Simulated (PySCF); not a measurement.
**BH8NOSi (SMILES [NH3+][BH2-]O[SiH3]): density, localisation and related maps**

Input file:

```
{"job": {"kind": "uv", "xc": "CAM-B3LYP", "basis": "def2-SVPD", "nstates": 8, "ntriplets": 3}, "charge": 0, "multiplicity": 1}
N      1.848780    -0.528930     0.272635
B      0.616289     0.448186    -0.338083
O     -0.507873    -0.031686     0.376876
Si    -2.067858     0.118605     0.609156
H      2.742991    -0.307002    -0.148362
H      1.583334    -1.488657     0.079971
H      1.870750    -0.379328     1.275541
H      0.590490     0.213195    -1.509073
H      0.939511     1.562616    -0.054151
H     -2.324784    -0.907832     1.627201
H     -2.440479     1.449899     1.109429
H     -2.849952    -0.149751    -0.606520
```

Launched as:

```sh
OMP_NUM_THREADS=1 python probes_run.py task.json out
```

Geometry: GFN2-xTB.

These are results of CAM-B3LYP/def2-SVPD, SCF density, gas phase (PySCF 2.14.0), not measurements.

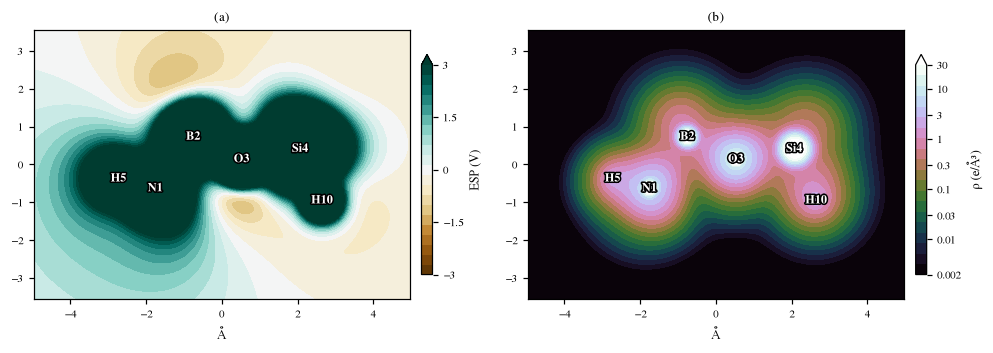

Figure 1. (a) molecular electrostatic potential; (b) electron density on the plane of atoms N1, B2 and O3.

What does the map show?

- The plane passes through N, B, O, Si and H nuclei.
- B–O (1.42 Å): ρ is about 1.8 e/Å³ halfway.
- Si–O (1.58 Å): the density is about 1.2 e/Å³ at the midpoint.
- B–N (1.69 Å): the density is about 1.1 e/Å³ at the midpoint.
- N–H (1.01 Å): ρ is about 2.9 e/Å³ halfway.
- Si–H (1.47 Å): ρ is about 0.79 e/Å³ halfway.
- In this plane, outside the dense part of the molecule, the potential is most negative (−1.2 V) near H8, which lies off the plane.

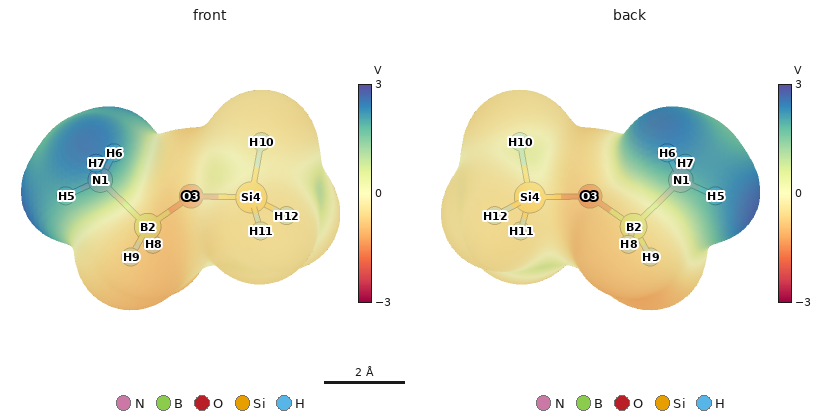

Figure 2. The molecular electrostatic potential painted on the density surface at 0.002 e/bohr³, seen from the front and from behind; the colour scale runs from red (negative) to blue (positive).

Describe the electrostatic potential map.

The most negative region (about −1.2 V) lies over H8, the most positive (about +2.7 V) over H5.

What dipole moment does the calculation give?

Its dipole moment is 5.06 D.

Timing: the TDDFT CAM-B3LYP/def2-SVPD run behind this (12 atoms in its input) took 34 s of wall time on one thread of Arm Neoverse N1, with a peak memory of 0.63 GiB. The host was shared, so the time is rough.
